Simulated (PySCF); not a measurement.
**Run report: C$_{3}$H$_{8}$Zn, geometry relaxation**

- system: C$_{3}$H$_{8}$Zn, SMILES C[CH2][Zn][CH3]
- method: PBE0-D3(BJ)/def2-SVP geometry optimisation, gas phase (PySCF 2.14.0)

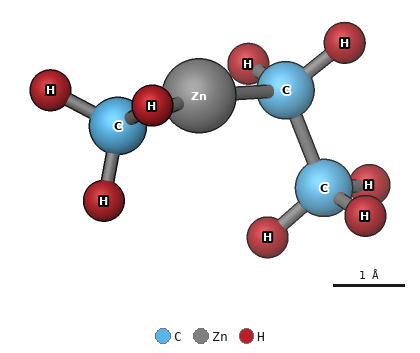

**Figure 1.** The starting structure (ball-and-stick view, seen at a tilt). Sticks mark near contacts. Bond lengths as drawn: C–C 1.53 Å, C–H 1.09 Å and C–Zn 2.05 to 2.06 Å.

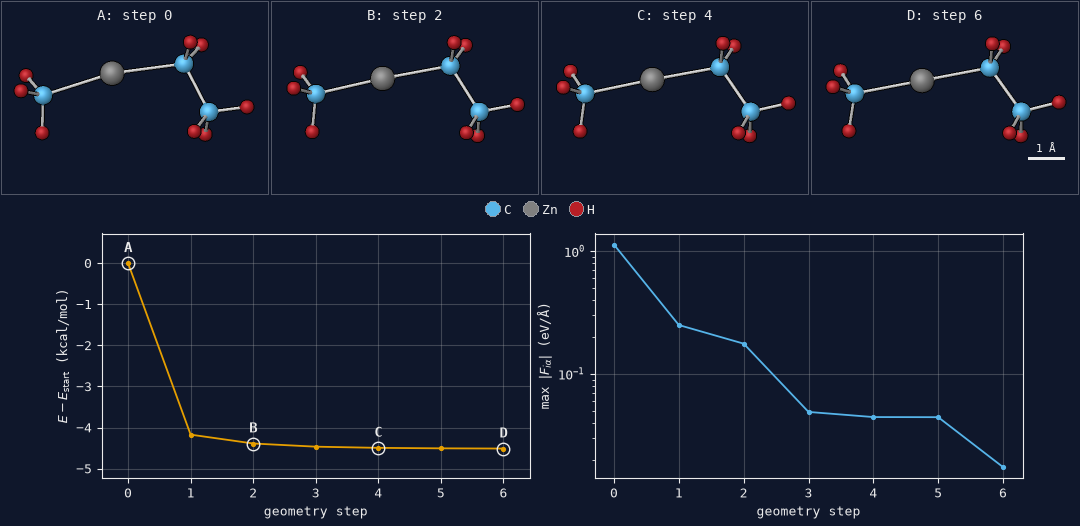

**Figure 2.** Frames of the relaxation (ball-and-stick view, seen at a tilt) above the curves, on which the letters mark them (steps are counted from 0).

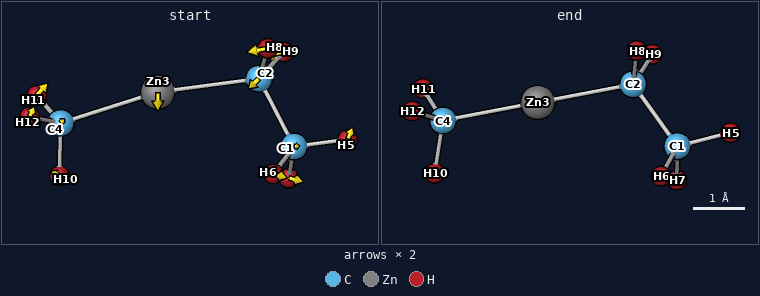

**Figure 3.** Before (left) and after (right) the relaxation, at one scale (ball-and-stick view, seen at a tilt). The yellow arrows give the displacements, magnified 2 times. The largest moves after the best rigid fit, 0.23 Å, are those of H8 and H9. By element the largest moves are H 0.23 Å, Zn 0.21 Å, C 0.16 Å. Among the contacts that change: Zn3–C4 2.054 → 1.949 Å, C2–Zn3 2.063 → 1.959 Å, C2–H8 1.091 → 1.105 Å, C1–H5 1.093 → 1.104 Å. Among the angles that change: C2–Zn3–C4 170.0° → 180.0°, C1–C2–Zn3 110.5° → 115.7°, Zn3–C2–H8 111.6° → 107.9°. The energy falls by 4.51 kcal/mol in 6 geometry steps. The largest force component goes from 1.1 to 0.017 eV/Å. (Atoms are counted from 1 in the order of the input.)

The input that produced these results follows, with the program's output.

Input file:
```
{"job": {"xc": "PBE0", "basis": "def2-SVP", "d3": "d3bj", "grid": 2, "kind": "geom"}, "charge": 0, "multiplicity": 1}
C      0.701857    -1.926065    -0.131210
C     -0.011426    -0.989168    -1.109137
Zn    -0.396505     0.830552    -0.215732
C     -0.627059     2.496921     0.962825
H      0.900513    -2.891345    -0.603129
H      1.657755    -1.512653     0.189116
H      0.096585    -2.111299     0.755833
H      0.613212    -0.876768    -1.996789
H     -0.929412    -1.474981    -1.444041
H     -0.496730     2.245825     2.012241
H     -1.611078     2.944068     0.858174
H      0.102287     3.264913     0.721850
```

The first line tells a small driver script what to run in PySCF; the rest is the geometry in Å.

Launch command:
```bash
OMP_NUM_THREADS=1 python <driver script> task.json out
```

Log:
```
step   0  E = -1897.77385892  max force = 0.022014
step   1  E = -1897.78050855  max force = 0.004867
step   2  E = -1897.78085218  max force = 0.003432
step   3  E = -1897.78097541  max force = 0.000952
step   4  E = -1897.78102121  max force = 0.000865
step   5  E = -1897.78103972  max force = 0.000863
step   6  E = -1897.78104828  max force = 0.000339
optimisation converged
```

Trajectory as extended XYZ (Å, eV, eV/Å), 7 frames, from step=0 to step=6:
```
12
Properties=species:S:1:pos:R:3:forces:R:3 step=0 energy=-51641.05705
C     0.7019   -1.9261   -0.1312   -0.3010   0.3853  -0.4207
C    -0.0114   -0.9892   -1.1091    0.0108   0.7911   0.8884
Zn   -0.3965    0.8306   -0.2157    0.1255  -0.1113   0.2658
C    -0.6271    2.4969    0.9628    0.1199  -1.1320  -0.9206
H     0.9005   -2.8914   -0.6031    0.1322  -0.3900  -0.0525
H     1.6578   -1.5127    0.1891    0.3841   0.0698   0.2133
H     0.0966   -2.1113    0.7558   -0.1375  -0.1299   0.3979
H     0.6132   -0.8768   -1.9968    0.1555   0.2515  -0.3804
H    -0.9294   -1.4750   -1.4440   -0.4549   0.0219  -0.1607
H    -0.4967    2.2458    2.0122    0.0863  -0.2447   0.4903
H    -1.6111    2.9441    0.8582   -0.5395   0.1576  -0.1225
H     0.1023    3.2649    0.7218    0.4187   0.3308  -0.1984
12
Properties=species:S:1:pos:R:3:forces:R:3 step=1 energy=-51641.23800
C     0.7016   -1.9284   -0.1328   -0.0483   0.0312  -0.1037
C    -0.0142   -0.9173   -1.0360    0.1248  -0.0921   0.2503
Zn   -0.3385    0.7828   -0.0979   -0.0656   0.0633  -0.1240
C    -0.6267    2.4434    0.8999    0.0640  -0.1492   0.0394
H     0.8827   -2.8869   -0.6494    0.0237  -0.0356   0.0236
H     1.6836   -1.5574    0.2020    0.0230  -0.0236   0.0433
H     0.1154   -2.1604    0.7709    0.0245  -0.0237   0.0410
H     0.5973   -0.7543   -1.9409   -0.0858   0.1030  -0.0384
H    -0.9646   -1.3606   -1.3817   -0.0376   0.1238  -0.0555
H    -0.5115    2.2509    1.9795   -0.0085   0.0140   0.0303
H    -1.6322    2.8676    0.7525   -0.0285  -0.0197  -0.0555
H     0.1071    3.2206    0.6338    0.0144   0.0088  -0.0508
12
Properties=species:S:1:pos:R:3:forces:R:3 step=2 energy=-51641.24735
C     0.7047   -1.9356   -0.1322   -0.0499   0.0204  -0.1173
C    -0.0118   -0.9090   -1.0201    0.1123  -0.1270   0.1765
Zn   -0.3372    0.7838   -0.0930   -0.0270   0.0246  -0.0528
C    -0.6261    2.4364    0.8950    0.0254  -0.0124   0.0664
H     0.8825   -2.8911   -0.6569    0.0040  -0.0042   0.0033
H     1.6904   -1.5765    0.2071   -0.0030   0.0058   0.0054
H     0.1257   -2.1789    0.7740    0.0004   0.0062   0.0030
H     0.5854   -0.7236   -1.9301   -0.0189   0.0304  -0.0191
H    -0.9708   -1.3276   -1.3729   -0.0192   0.0314  -0.0178
H    -0.5154    2.2566    1.9781   -0.0109   0.0226  -0.0082
H    -1.6334    2.8527    0.7330   -0.0048  -0.0022  -0.0215
H     0.1060    3.2125    0.6178   -0.0085   0.0045  -0.0178
12
Properties=species:S:1:pos:R:3:forces:R:3 step=3 energy=-51641.25070
C     0.7088   -1.9522   -0.1387   -0.0076  -0.0162  -0.0386
C    -0.0053   -0.9088   -1.0010    0.0273  -0.0250   0.0490
Zn   -0.3332    0.7856   -0.0792    0.0049  -0.0042   0.0094
C    -0.6292    2.4441    0.8952    0.0005   0.0222   0.0204
H     0.8799   -2.9011   -0.6779   -0.0046   0.0097  -0.0046
H     1.6979   -1.6037    0.2026   -0.0069   0.0049  -0.0037
H     0.1349   -2.2068    0.7679   -0.0019   0.0060  -0.0066
H     0.5813   -0.7054   -1.9147    0.0093  -0.0029  -0.0075
H    -0.9711   -1.3081   -1.3588   -0.0080  -0.0090  -0.0001
H    -0.5253    2.2847    1.9818   -0.0062   0.0100  -0.0127
H    -1.6377    2.8516    0.7165    0.0029   0.0032  -0.0026
H     0.0991    3.2198    0.6060   -0.0098   0.0012  -0.0022
12
Properties=species:S:1:pos:R:3:forces:R:3 step=4 energy=-51641.25195
C     0.7127   -1.9688   -0.1455    0.0144  -0.0278   0.0096
C     0.0006   -0.9093   -0.9844   -0.0245   0.0445  -0.0200
Zn   -0.3277    0.7869   -0.0616    0.0189  -0.0189   0.0339
C    -0.6334    2.4557    0.8956   -0.0093   0.0159  -0.0206
H     0.8756   -2.9092   -0.7016   -0.0042   0.0078  -0.0050
H     1.7052   -1.6308    0.1962   -0.0035   0.0023  -0.0044
H     0.1428   -2.2349    0.7603   -0.0026   0.0022  -0.0056
H     0.5811   -0.6944   -1.8999    0.0110  -0.0126   0.0019
H    -0.9698   -1.2967   -1.3444    0.0021  -0.0157   0.0059
H    -0.5358    2.3151    1.9849   -0.0013  -0.0002  -0.0024
H    -1.6427    2.8554    0.7033    0.0025   0.0022   0.0040
H     0.0914    3.2310    0.5969   -0.0034   0.0004   0.0027
12
Properties=species:S:1:pos:R:3:forces:R:3 step=5 energy=-51641.25245
C     0.7151   -1.9794   -0.1497    0.0139  -0.0180   0.0189
C     0.0038   -0.9085   -0.9737   -0.0290   0.0444  -0.0320
Zn   -0.3226    0.7867   -0.0469    0.0165  -0.0160   0.0294
C    -0.6363    2.4637    0.8950   -0.0079   0.0058  -0.0264
H     0.8718   -2.9132   -0.7182   -0.0013   0.0025  -0.0019
H     1.7100   -1.6486    0.1917   -0.0005   0.0003  -0.0019
H     0.1474   -2.2536    0.7549   -0.0016  -0.0005  -0.0021
H     0.5821   -0.6886   -1.8898    0.0041  -0.0085   0.0030
H    -0.9688   -1.2909   -1.3341    0.0040  -0.0082   0.0036
H    -0.5428    2.3354    1.9859    0.0005  -0.0020   0.0032
H    -1.6462    2.8580    0.6943    0.0008   0.0000   0.0035
H     0.0864    3.2387    0.5905    0.0005   0.0002   0.0027
12
Properties=species:S:1:pos:R:3:forces:R:3 step=6 energy=-51641.25269
C     0.7164   -1.9860   -0.1521    0.0036  -0.0006   0.0091
C     0.0052   -0.9071   -0.9670   -0.0118   0.0130  -0.0174
Zn   -0.3177    0.7855   -0.0348    0.0071  -0.0060   0.0127
C    -0.6379    2.4688    0.8936   -0.0018  -0.0011  -0.0120
H     0.8689   -2.9153   -0.7289    0.0010  -0.0013   0.0008
H     1.7129   -1.6600    0.1890    0.0007  -0.0005   0.0004
H     0.1499   -2.2657    0.7514   -0.0005  -0.0011   0.0004
H     0.5827   -0.6849   -1.8831   -0.0015  -0.0013   0.0013
H    -0.9684   -1.2872   -1.3271    0.0019   0.0003   0.0004
H    -0.5472    2.3494    1.9858    0.0004  -0.0001   0.0031
H    -1.6483    2.8589    0.6875   -0.0005  -0.0015   0.0005
H     0.0836    3.2434    0.5855    0.0014   0.0001   0.0007
```

Summary:

```tsv
quantity	value
outcome	converged
total energy	−1897.781048 hartree
dipole moment	0.12 D
point group	C1
hardware	1 CPU thread, shared host
wall time	78 s
peak memory	0.57 GiB
```

Hardware: one thread of Arm Neoverse N1. The machine was shared with other jobs.
